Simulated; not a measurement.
# FeNiBr6, from a guessed structure to a relaxed one

Starting from a made-up structure for FeNiBr6, the aim is the relaxed cell, its shortest contacts and, where a second run follows, its electronic structure.

Calculated with an electronic-structure code; DFT, PBE, plane-wave PAW, files of the set soft_1, scalar-relativistic, ferromagnetic start, cell and ions relaxed at zero pressure; PAW set soft_1.

### Step 1. Starting point

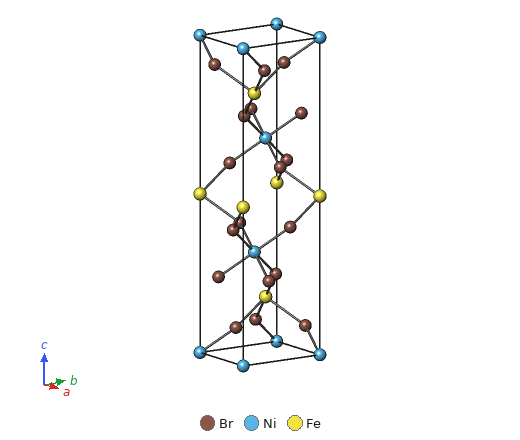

The cell as given, slightly off an axis (bromine brown, nickel blue, iron yellow). This picture shows the conventional cell, with its axes. Bonds to atoms that aren't drawn are left out. Some periodic images of atoms are drawn too.

Coordinates:

```cif
data_structure
_symmetry_space_group_name_H-M 'P 1'
_symmetry_Int_Tables_number 1
_cell_length_a 7.0835
_cell_length_b 7.0835
_cell_length_c 7.0835
_cell_angle_alpha 56.863
_cell_angle_beta 56.863
_cell_angle_gamma 56.863
_cell_volume 233.13
loop_
_atom_site_label
_atom_site_type_symbol
_atom_site_fract_x
_atom_site_fract_y
_atom_site_fract_z
_atom_site_occupancy
Br1 Br 0.77440 0.09810 0.36780 1
Br2 Br 0.63220 0.22560 0.90190 1
Br3 Br 0.90190 0.63220 0.22560 1
Br4 Br 0.22560 0.90190 0.63220 1
Br5 Br 0.09810 0.36780 0.77440 1
Br6 Br 0.36780 0.77440 0.09810 1
Ni7 Ni 0.00000 0.00000 0.00000 1
Fe8 Fe 0.50000 0.50000 0.50000 1
```

### Step 2. Relaxation of the guess

The guessed cell has no reason to be at equilibrium. It is relaxed with the atoms, within the space group of the guess.

input.yaml reads:

```yaml
crystal:
  lattice:
    - [3.3725, 1.947113783, 5.917]
    - [-3.3725, 1.947113783, 5.917]
    - [0.0, -3.894227566, 5.917]
  atoms:
    - { symbol: Br, position: [0.7744, 0.0981, 0.3678] }
    - { symbol: Br, position: [0.6322, 0.2256, 0.9019] }
    - { symbol: Br, position: [0.9019, 0.6322, 0.2256] }
    - { symbol: Br, position: [0.2256, 0.9019, 0.6322] }
    - { symbol: Br, position: [0.0981, 0.3678, 0.7744] }
    - { symbol: Br, position: [0.3678, 0.7744, 0.0981] }
    - { symbol: Ni, position: [0.0, 0.0, 0.0], spin: 1.0 }
    - { symbol: Fe, position: [0.5, 0.5, 0.5], spin: 3.0 }
magnetization:
  spin_polarized: true
kpoints:
  mp_grid: { grid: [5, 5, 5] }
scf:
  occupations: { method: fermi_dirac, width: 0.05 }
hamiltonian:
  xc: pbe
  pseudopotentials: { kind: paw, paw: { folder: soft_1 } }
relax:
  f_tol: 0.015
  max_steps: 70
  cell: {}
output:
  forces: true
  stress: true
```

On the command line:

```console
$ dft run input.yaml --threads 4 --pin off --max-ram 10240MiB --backend cpu --events-out ev --progress --plain --runs-dir out
```

Numbers of over 12 decimals in the logs are rounded to 6 here.

Output:

```text
Engine: dft, aarch64-unknown-linux-gnu
Pseudopotentials: kind: paw
Pseudopotential: Br, paw, valence charge 7, recommended cutoff 420 eV (normal), soft_1/Br.paw
Pseudopotential: Ni, paw, valence charge 18, recommended cutoff 420 eV (normal), soft_1/Ni.paw
Pseudopotential: Fe, paw, valence charge 16, recommended cutoff 420 eV (normal), soft_1/Fe.paw
Functional definition: PBE
  parameter kappa = 0.804
  parameter beta = 0.066725
  exchange = pbe_x(kappa = kappa, mu = beta*pi^2/3)
  correlation = pbe_c(beta = beta)
Crystal: 8 atoms, lattice volume = 233.129 Å³
Basis set: ecut = 420 eV, 4543 PW (Γ), exchange–correlation on 96×96×96 points (8 copies of the dense FFT grid, shifted against one another)
Bands: 48, of which v1, the nominal top of the filled ones, is band 38 counted from 1 (37 counted from 0)
Symmetry: 6 space group operations
Space group: R-3 (ITA 148), of the structure as read, at distance tolerance 6.2e-5 Å
Magnetic group: BNS 148.17 (UNI 1247), of the structure as read, at distance tolerance 6.2e-5 Å
k-points: 23 of 125
Non-local potential: Br, projectors of the file, l = 0: 2, l = 1: 2, l = 2: 2
Non-local potential: Ni, projectors of the file, l = 0: 3, l = 1: 2, l = 2: 3, l = 3: 1
Non-local potential: Fe, projectors of the file, l = 0: 3, l = 1: 2, l = 2: 3, l = 3: 1
PAW form: soft (Blöchl's): semilocal exchange-correlation on the pseudo side does not see the compensation charge
PAW one-centre angular grid: Br, 110 points (default); XC on 64 Gauss nodes
PAW one-centre angular grid: Ni, 590 points (default); XC on 64 Gauss nodes
PAW one-centre angular grid: Fe, 590 points (default); XC on 64 Gauss nodes
Initial density: superposition of atomic densities (chi_scale 0.1, normalization cell, long waves kept (reshape's long-wave potential 0.02 eV rms))
Starting moments: Σ|m| = 4 μB on 2 of 8 sites
Initial wavefunctions: pseudopotential atomic-orbital guess
Functional: x = pbe(κ = 0.804, μ = 0.219515), c = pbe(β = 0.066725)
SCF iter   1: F=—  HF=-27018.987111 eV  |F-HF|=—  |Δ(HF+E_count)|=         —  Δρ=4.05e-2 (↑3.88e-2 ↓4.05e-2)  dr2=1.39e1  dr2_m=4.66e-1  M=4.485 μB ∫|m|=4.497 μB  β_m=0.30  ethr=3.10e-3  ⟨swp⟩=8.7  Hψ=9854  notcnv=0  defer=7
Mixer restart at iter 1: flushing history
preconditioner: auto → Kerker (q_TF=auto, 2.263 Å⁻¹)  [metal: Δε(μ)=0.007 eV  Ē_g=8.345 eV  σ=0.050 eV  W_gap=0.03  n_scr=52 (ndim 8)  ℏωp=18.8 eV  f_vac=0.059  D(μ)=11.11/eV (n_scr^D=112)]
spin=Collinear: Kerker preconditioning applied to the charge; magnetization (m = ρ↑ − ρ↓) channel mixes plain (no charge-response kernel on spin).
SCF iter   2: F=—  HF=-27020.360709 eV  |F-HF|=—  |Δ(HF+E_count)|=    1.37e0  Δρ=1.88e-2 (↑1.88e-2 ↓1.76e-2)  dr2=1.17e0  dr2_m=3.90e-1  M=4.685 μB ∫|m|=4.719 μB  β_m=0.33  ethr=3.10e-3  ⟨swp⟩=3.0  Hψ=4973  notcnv=0  defer=74
SCF iter   3: F=—  HF=-27020.436336 eV  |F-HF|=—  |Δ(HF+E_count)|=   7.56e-2  Δρ=1.62e-2 (↑1.17e-2 ↓1.62e-2)  dr2=9.11e-1  dr2_m=2.72e-1  M=4.780 μB ∫|m|=4.818 μB  β_m=0.54  ethr=1.53e-3  ⟨swp⟩=2.1  Hψ=2838  notcnv=0  defer=74
SCF iter   4: F=—  HF=-27020.763095 eV  |F-HF|=—  |Δ(HF+E_count)|=   3.27e-1  Δρ=1.54e-2 (↑1.54e-2 ↓5.09e-3)  dr2=3.59e-1  dr2_m=1.06e-1  M=4.724 μB ∫|m|=4.799 μB  β_m=0.53  ethr=1.20e-3  ⟨swp⟩=3.2  Hψ=4006  notcnv=0  defer=74
SCF iter   5: F=—  HF=-27020.695495 eV  |F-HF|=—  |Δ(HF+E_count)|=   6.76e-2  Δρ=7.68e-3 (↑6.45e-3 ↓7.68e-3)  dr2=2.84e-1  dr2_m=5.73e-2  M=4.749 μB ∫|m|=4.839 μB  β_m=0.77  ethr=4.72e-4  ⟨swp⟩=3.0  Hψ=4839  notcnv=0  defer=73
SCF iter   6: F=—  HF=-27021.057405 eV  |F-HF|=—  |Δ(HF+E_count)|=         —  Δρ=2.38e-2 (↑2.38e-2 ↓2.35e-2)  dr2=1.06e-2  dr2_m=1.19e0  M=3.995 μB ∫|m|=5.000 μB  β_m=1.00  ethr=3.73e-4  ⟨swp⟩=3.4  Hψ=4382  notcnv=0  defer=72
Mixer restart at iter 6: flushing history
SCF iter   7: F=—  HF=-27020.880378 eV  |F-HF|=—  |Δ(HF+E_count)|=   1.77e-1  Δρ=5.13e-3 (↑4.26e-4 ↓5.13e-3)  dr2=4.56e-2  dr2_m=1.51e-2  M=3.992 μB ∫|m|=5.085 μB  β_m=0.77  ethr=6.58e-5  ⟨swp⟩=2.1  Hψ=4608  notcnv=0  defer=70
SCF iter   8: F=—  HF=-27020.898878 eV  |F-HF|=—  |Δ(HF+E_count)|=   1.85e-2  Δρ=4.23e-3 (↑4.23e-3 ↓2.83e-3)  dr2=6.65e-2  dr2_m=1.99e-3  M=3.995 μB ∫|m|=5.097 μB  β_m=0.64  ethr=6.00e-5  ⟨swp⟩=2.5  Hψ=4480  notcnv=0  defer=70
SCF iter   9: F=—  HF=-27020.887532 eV  |F-HF|=—  |Δ(HF+E_count)|=   1.13e-2  Δρ=2.92e-3 (↑9.38e-4 ↓2.92e-3)  dr2=2.15e-2  dr2_m=2.54e-3  M=3.991 μB ∫|m|=5.122 μB  β_m=0.59  ethr=6.00e-5  ⟨swp⟩=2.0  Hψ=4506  notcnv=0  defer=71
SCF iter  10: F=—  HF=-27020.885232 eV  |F-HF|=—  |Δ(HF+E_count)|=   2.30e-3  Δρ=1.22e-3 (↑4.42e-4 ↓1.22e-3)  dr2=5.06e-3  dr2_m=4.72e-4  M=3.992 μB ∫|m|=5.124 μB  β_m=0.51  ethr=2.83e-5  ⟨swp⟩=2.1  Hψ=3427  notcnv=0  defer=71
SCF iter  11: F=—  HF=-27020.884188 eV  |F-HF|=—  |Δ(HF+E_count)|=   1.04e-3  Δρ=4.61e-4 (↑2.09e-4 ↓4.61e-4)  dr2=2.09e-4  dr2_m=2.19e-4  M=3.992 μB ∫|m|=5.138 μB  β_m=0.75  ethr=6.66e-6  ⟨swp⟩=2.0  Hψ=3895  notcnv=0  defer=71
SCF iter  12: F=—  HF=-27020.884398 eV  |F-HF|=—  |Δ(HF+E_count)|=   2.09e-4  Δρ=3.27e-4 (↑1.07e-4 ↓3.27e-4)  dr2=2.26e-4  dr2_m=7.22e-5  M=3.992 μB ∫|m|=5.144 μB  β_m=0.88  ethr=2.75e-7  ⟨swp⟩=2.1  Hψ=3097  notcnv=0  defer=71
[...]
SCF iter  18: F=-27020.884428 eV  HF=-27020.884428 eV  |F-HF|=1.03e-8  |Δ(HF+E_count)|=  1.27e-10  Δρ=1.37e-6 (↑9.66e-7 ↓1.37e-6)  dr2=1.12e-8  dr2_m=3.15e-10  M=3.992 μB ∫|m|=5.147 μB  ethr=1.55e-11  ⟨swp⟩=1.9  Hψ=5826  notcnv=0
SCF 1 converged in 18 iterations: F = -27020.884428 eV  dr2 = 1.12e-8
  greatest PAW one-centre occupation: 1.002 electrons in one spin orbital (limit 2), on the Fe atom at site 7 (counted from 0), in its partial waves of l = 1
relax step   1: F+E_penalty+E_count = -27020.88442839 eV  Δ(F+E_penalty+E_count) = +0.000e0 eV  max|allowed force component| = 6.007e-1 eV/Å  Δτ_max = 0.0000 Å  P = -3.176 GPa  Ω = 233.129 Å³  (18 SCF iters, dr2 threshold 1.00e-7 eV, accepted)
[...]
relax step   2: F+E_penalty+E_count = -27021.50328833 eV  Δ(F+E_penalty+E_count) = -6.189e-1 eV  max|allowed force component| = 1.720e-1 eV/Å  Δτ_max = 0.1537 Å  P = +0.945 GPa  Ω = 203.293 Å³  energy of the carried Pulay correction = +3.619e-3 eV  (14 SCF iters, dr2 threshold 8.00e-7 eV, accepted)
[...]
relax step   3: F+E_penalty+E_count = -27021.52993800 eV  Δ(F+E_penalty+E_count) = -2.665e-2 eV  max|allowed force component| = 1.360e-1 eV/Å  Δτ_max = 0.0858 Å  P = -0.358 GPa  Ω = 205.264 Å³  energy of the carried Pulay correction = +3.365e-3 eV  (12 SCF iters, dr2 threshold 8.00e-7 eV, accepted)
[...]
relax step   4: F+E_penalty+E_count = -27021.54302817 eV  Δ(F+E_penalty+E_count) = -1.309e-2 eV  max|allowed force component| = 2.656e-2 eV/Å  Δτ_max = 0.0366 Å  P = -0.149 GPa  Ω = 204.320 Å³  energy of the carried Pulay correction = +3.486e-3 eV  (9 SCF iters, dr2 threshold 8.00e-7 eV, accepted)
[...]
relax step   5: F+E_penalty+E_count = -27021.54455630 eV  Δ(F+E_penalty+E_count) = -1.528e-3 eV  max|allowed force component| = 1.771e-2 eV/Å  Δτ_max = 0.0121 Å  P = -0.086 GPa  Ω = 203.267 Å³  energy of the carried Pulay correction = +3.623e-3 eV  (9 SCF iters, dr2 threshold 1.01e-7 eV, accepted)
[...]
relax step   6: F+E_penalty+E_count = -27021.54502506 eV  Δ(F+E_penalty+E_count) = -4.688e-4 eV  max|allowed force component| = 1.070e-3 eV/Å  Δτ_max = 0.0048 Å  P = -0.006 GPa  Ω = 202.794 Å³  energy of the carried Pulay correction = +3.684e-3 eV  (10 SCF iters, dr2 threshold 3.04e-8 eV, accepted)
[...]
relax step   7: F+E_penalty+E_count = -27021.54015611 eV  Δ(F+E_penalty+E_count) = +4.869e-3 eV  max|allowed force component| = 9.359e-4 eV/Å  Δτ_max = 0.0000 Å  P = +0.004 GPa  Ω = 202.794 Å³  stress off target by 5.74e-3 GPa  SCF on the basis re-selected at this cell (its energy is not comparable with the rows above)  (14 SCF iters)
basis re-selected at this cell: Δ(F+E_penalty+E_count) = +4.869e-3 eV, ΔP = +0.010 GPa vs the last step (what re-selecting the basis moved, of the pressure what is left beyond the Pulay correction that the steps carried, after the strain that the cell walked since its last selection, with what the two solves' SCF thresholds leave and, on support functions, any second-order correction that the steps lacked; it is no m [...]
SCF converged after 14 iterations
Magnetization: 3.7924 μB (39.8962 up, 36.1038 down)
Absolute magnetization: 5.0857 μB (∫|ρ↑−ρ↓|, with the PAW one-centre terms)
Spin contamination: 0.7057 ħ² per cell (⟨S²⟩ above its minimum at these occupations)
Per-site moments (μB) at R_I (Å): [(0.093556, 1.023979), (0.093556, 1.023979), (0.093556, 1.023979), (0.093556, 1.023979), (0.093556, 1.023979), (0.093556, 1.023979), (-0.559987, 1.023979), (3.457145, 1.047409)]
Free energy (F): -27021.540156 eV
Harris-Foulkes:  -27021.540156 eV  (|F-HF|=7.28e-12)
Internal energy: -27021.486028 eV  (E = F + TS)
E sigma→0 (E₀):  -27021.513092 eV
Entropy (-TS):   -0.054129 eV (-6.766 meV/atom)
Fermi energy:    4.540670 eV
--- Per-component energies (eV) ---
  E_band       = -1022.292926
  E_kinetic    = 1442.178458
  E_local      = -10116.824324  (includes V_loc(G=0)·N_el)
  E_nonlocal   = 486.998598
  E_hartree    = 4524.707428
  E_xc         = -1395.780148
  E_vxc        = -929.080350  (∫ρ·V_xc dr)
  E_paw        = -16921.956273  (= ΣΔE_a)
  E_vpaw       = -954.980341  (= ΣTr[D̂ρ^β])
  E_aug_tail   = -0.000171  (compensation charges beyond the density's cutoff)
  E_ewald      = -5040.809595
  E_smearing   = -0.054129  (= −TS)
  E_closure    = -0.000000  (closes the sum)
  Σ components = -27021.540156   (vs F -27021.540156, Δ=0.00e0)
--- Forces (eV/Å), atoms counted from 1 ---
  atom   1  Br    -0.00033523    -0.00088714     0.00052795
  atom   2  Br    -0.00093590    -0.00015325    -0.00052795
  atom   3  Br     0.00060067    -0.00073389    -0.00052795
  atom   4  Br     0.00033523     0.00088714    -0.00052795
  atom   5  Br    -0.00060067     0.00073389     0.00052795
  atom   6  Br     0.00093590     0.00015325     0.00052795
  atom   7  Ni    -0.00000000     0.00000000     0.00000000
  atom   8  Fe     0.00000000     0.00000000     0.00000000
  max |Σ_I F_I| component: 9.32e-18 eV/Å
--- Stress (GPa, compression-positive) ---
        0.005739       0.000000       0.000000
       -0.000000       0.005739      -0.000000
       -0.000000      -0.000000      -0.000622
  P = ⅓ Tr σ = 0.0036 GPa (0.036 kbar)
--- Relaxed structure (6 steps of the walk, 6 accepted, 1 SCFs on fresh bases) ---
  F+E_penalty+E_count = -27021.54015611 eV   max|allowed force component| = 9.359e-4 eV/Å   (the final SCF, on the basis selected at the relaxed cell)
  cell:  # Å, volume = 202.7940 Å³
    - [3.210544, 1.853608, 5.679463]
    - [-3.210544, 1.853608, 5.679463]
    - [-7.147842366995538e-18, -3.707217, 5.679463]
  atoms:
    - { symbol: Br, position: [0.754808, 0.102910, 0.390391] }
    - { symbol: Br, position: [0.609609, 0.245192, 0.897090] }
    - { symbol: Br, position: [0.897090, 0.609609, 0.245192] }
    - { symbol: Br, position: [0.245192, 0.897090, 0.609609] }
    - { symbol: Br, position: [0.102910, 0.390391, 0.754808] }
    - { symbol: Br, position: [0.390391, 0.754808, 0.102910] }
    - { symbol: Ni, position: [-1.1471583078853605e-18, 6.53147745686917e-19, 2.0541525686387055e-19] }
    - { symbol: Fe, position: [0.500000, 0.500000, 0.500000] }
```

It took 91 s on 4 threads of Arm Neoverse V1, shared host; peak memory 0.89 GiB.

Step by step:

```
step  energy less that of the first step (eV)  largest force component (eV/Å)  pressure (GPa)  volume (Å³)
   1                                   0.0000                          0.6007           -3.18       233.13
   2                                  -0.6189                          0.1720            0.95       203.29
   3                                  -0.6455                          0.1360           -0.36       205.26
   4                                  -0.6586                          0.0266           -0.15       204.32
   5                                  -0.6601                          0.0177           -0.09       203.27
   6                                  -0.6606                          0.0011           -0.01       202.79
  7*                                  -0.6557                          0.0009            0.00       202.79
```

Relaxation steps marked * repeat the geometry before them on a plane-wave basis chosen anew for their cell, so energy and pressure can jump there.

The run keeps the 6 symmetry operations that it works with, so distortions that break them were not tested.

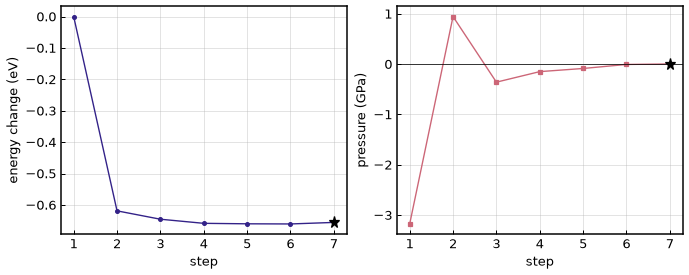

Energy and pressure along the relaxation. Stars mark steps on a basis chosen anew.

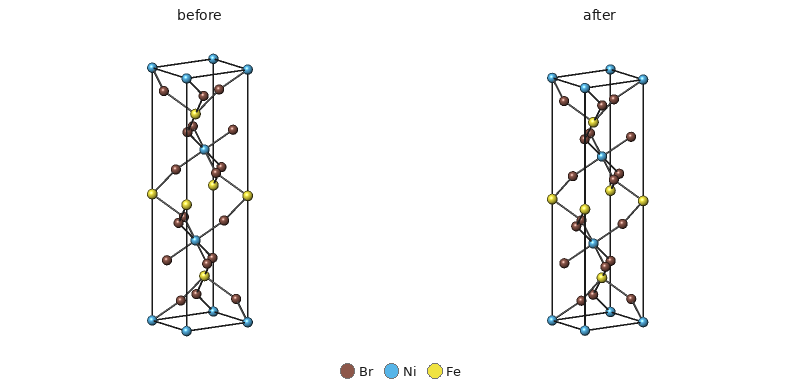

Before and after, at one scale. Bonds to atoms that aren't drawn are left out.

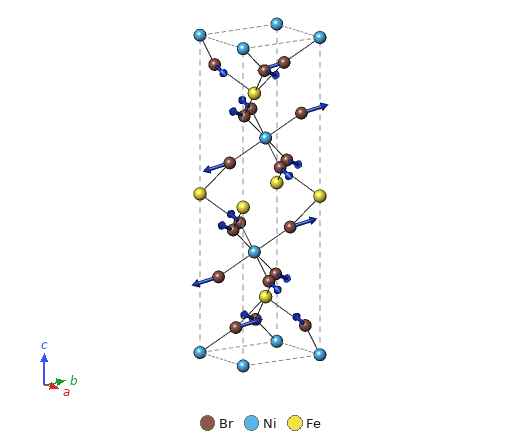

Displacements in the relaxation, exaggerated, measured against the changing cell; the longest in the cell stands for 0.14 Å. Bonds to atoms that aren't drawn are left out. Some periodic images of atoms are drawn too.

```
conventional cell, symmetrised  before   after   change
                         a (Å)   6.745   6.421   -4.8 %
                         b (Å)   6.745   6.421   -4.8 %
                         c (Å)  17.751  17.038   -4.0 %
              volume (Å³/atom)   29.14   25.35  -13.0 %
```

The atoms that moved most (Å, as changes of fractional coordinates times the final cell):

| atom | dx | dy | dz | length |
| --- | --- | --- | --- | --- |
| Br3 | 0.057 | -0.123 | -0.044 | 0.143 |
| Br2 | -0.135 | 0.012 | -0.044 | 0.143 |
| Br4 | 0.078 | 0.111 | -0.044 | 0.143 |
| Br6 | 0.135 | -0.012 | 0.044 | 0.143 |
| Br5 | -0.057 | 0.123 | 0.044 | 0.143 |
| Br1 | -0.078 | -0.111 | 0.044 | 0.143 |

The relaxed structure:

```xyz
8
Lattice="3.2105 1.8536 5.6795 -3.2105 1.8536 5.6795 0.0000 -3.7072 5.6795" Properties=species:S:1:pos:R:3 pbc="T T T"
Br    2.0929    0.1426    7.0886
Br    1.1700   -1.7412    9.9498
Br    0.9230    1.8838    9.9498
Br   -2.0929   -0.1426    9.9498
Br   -0.9230   -1.8838    7.0886
Br   -1.1700    1.7412    7.0886
Ni    0.0000    0.0000    0.0000
Fe    0.0000    0.0000    8.5192
```

Numbers from this step:

```
free energy             : -27021.5402 eV
energy at zero smearing : -27021.5131 eV
smearing term TS        : 0.05413 eV
Fermi energy            : 4.541 eV
magnetization           : 3.792 μB
absolute magnetization  : 5.086 μB
site moments            : 0.09356, 0.09356, 0.09356, 0.09356, 0.09356, 0.09356, -0.5600, 3.457 μB
electrons               : 76
symmetry operations     : 6
pressure                : 0.003619 GPa
```

Site moment by atom:

```csv
atom,site moment (μB)
Br1,0.09
Br2,0.09
Br3,0.09
Br4,0.09
Br5,0.09
Br6,0.09
Ni7,-0.56
Fe8,3.46
```

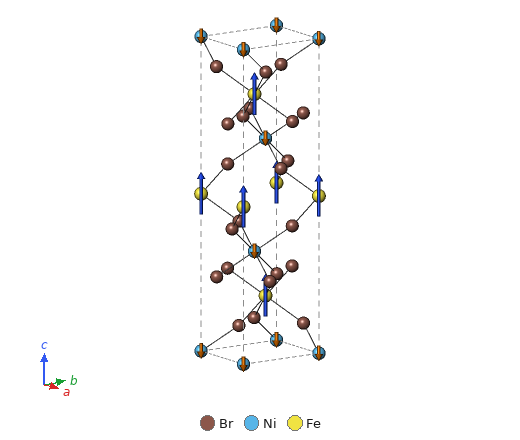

Site moment as arrows, the longest 3.46 μB. Up and down stand for the sign. Arrows give size and sign along the axis of quantisation, drawn up and down the page. Each arrow also spans its atom, so small moments look longer than they are. The two directions have two colours. Bonds to atoms that aren't drawn are left out. Some periodic images of atoms are drawn too.

The shortest distance of each pair, which need not be the same contact before and after:

```
 pair  guess (Å)  relaxed (Å)
Br–Ni      2.457        2.482
Br–Fe      2.763        2.539
Br–Br      3.471        3.481
Fe–Ni      4.891        4.670
```

The relaxation ends with a largest force component of 9.4e-4 eV/Å and a pressure of 0.00 GPa.

### Step 3. Results

```
space group, relaxed : R-3
conventional cell    : a = 6.421, b = 6.421, c = 17.038 Å; α = 90.0°, β = 90.0°, γ = 120.0°
volume per atom      : 25.35 Å³ (guess 29.14)
total moment         : 3.79 μB in the cell of 8 atoms
```

What this shows: FeNiBr6 relaxes to R-3 with a = 6.421, b = 6.421 and c = 17.038 Å. The guessed volume was 15 % too large. The space group R-3 was held in the relaxation, so the end point is a stationary structure within it and may be a saddle against distortions or other arrangements. The input starts from parallel moments, and no other start was typed; the run left that order, and the end state is ferrimagnetic. Mesh and cutoff weren't tested. No dispersion term is used, so weakly bound directions may come out too long. Nothing here tests whether the compound is stable against decomposition.

[Logs are printed without paths, hosts, clocks, repeated set-up lines and the standing remarks that a program may print on its own settings, such as how far it seeks lower states.]

[Hosts, paths, dates, database ids (printed as entryN), source tags and the programs' standing remarks are cut or masked in the printed files.]
